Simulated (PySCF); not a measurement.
# Atomic calculation, with input and output: Ac

System: Ac, configuration 1s2 2s2 2p6 3s2 3p6 3d10 4s2 4p6 4d10 4f14 5s2 5p6 5d10 6s2 6p6 7s2 7p1, multiplicity 2.
Method: unrestricted BP86, ANO-RCC-VTZP, spin-free X2C-1e, Gaussian nucleus (PySCF).

**Summary**

- outcome: converged
- total energy: −25713.2297 hartree
- ⟨S²⟩: 0.893
- ⟨L²⟩: 2.53
- SCF iterations: 8
- hardware: 1 CPU thread, shared host
- CPU time: 3.4 s (integrals apart)

**Notes**

The driver held the occupations shell by shell, and empty d levels lie below the filled 7p. This is not the ground configuration of the species. ⟨S²⟩ is 0.89 where a pure state of this multiplicity has 0.75, so the determinant is spin-contaminated.

**Input file**
```python
from pyscf import gto, scf, dft, mp, cc
import basis_set_exchange as bse
mol = gto.M(atom="Ac 0 0 0", charge=0, spin=1, symmetry="D2h",
            basis=gto.basis.parse(bse.get_basis("ANO-RCC-VTZP", elements=["Ac"], fmt="nwchem", header=False)),
            nucmod="G")
mf = dft.UKS(mol, xc="B88,P86").sfx2c1e()
mf.irrep_nelec = {'Ag': (13, 13), 'B1g': (3, 3), 'B2g': (3, 3), 'B3g': (3, 3), 'Au': (1, 1), 'B1u': (7, 7), 'B2u': (8, 7), 'B3u': (7, 7)}
mf.kernel()
```

The script is an equivalent of what the driver set up; the driver started from orbitals of its own, so the log can be shorter than this script's would be, and it computed the properties (radii, ⟨L²⟩, response) afterwards. It held the occupations shell by shell, which the script's counts by irreducible representation don't always enforce.

The run was one of a batch that the task file lists, launched with:
```bash
OMP_NUM_THREADS=1 python <driver script> TASK.json OUT
```

**Log (extracts)**
```
damping factor = 0
level_shift factor = 0
DIIS = <class 'pyscf.scf.diis.CDIIS'>
diis_start_cycle = 1
diis_space = 10
diis_damp = 0
SCF conv_tol = 1e-09
SCF conv_tol_grad = None
number electrons alpha = 45  beta = 44
XC functionals = B88,P86
    A. D. Becke.,  Phys. Rev. A 38, 3098 (1988)
    J. P. Perdew.,  Phys. Rev. B 33, 8822 (1986)
cycle= 1 E= -25713.2273580089  delta_E= -0.0114  |g|= 0.0467  |ddm|= 0.355
cycle= 2 E= -25713.2286946751  delta_E= -0.00134  |g|= 0.0409  |ddm|= 0.209
cycle= 3 E= -25713.229559419  delta_E= -0.000865  |g|= 0.0042  |ddm|= 0.0691
cycle= 4 E= -25713.2296732588  delta_E= -0.000114  |g|= 0.00218  |ddm|= 0.0435
cycle= 5 E= -25713.2297341019  delta_E= -6.08e-05  |g|= 0.00069  |ddm|= 0.06
cycle= 6 E= -25713.2297346043  delta_E= -5.02e-07  |g|= 0.000185  |ddm|= 0.00566
cycle= 7 E= -25713.2297347058  delta_E= -1.02e-07  |g|= 1.5e-05  |ddm|= 0.0024
cycle= 8 E= -25713.2297347065  delta_E= -7.13e-10  |g|= 4.96e-06  |ddm|= 0.000178
converged SCF energy = -25713.2297347065  <S^2> = 0.89339202  2S+1 = 2.1385902
```

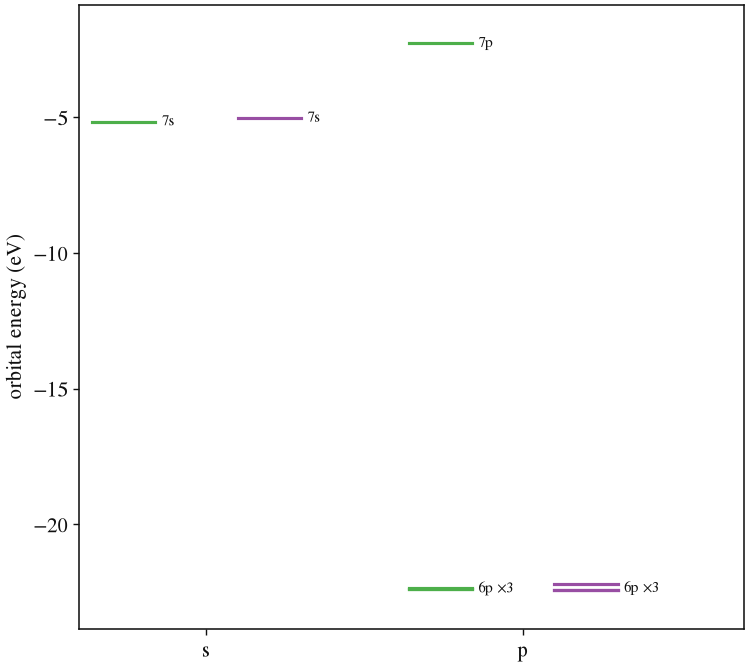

Figure 1. Orbital energies of the mean field, from the top down to −22.4 eV, by angular momentum, α spin at the left of each column and β at the right; ×n counts the orbitals under one label. Empty levels that the record names by l alone aren't drawn. The highest filled orbital is 7p α at −2.27 eV, the lowest empty one d β at −3.91 eV.
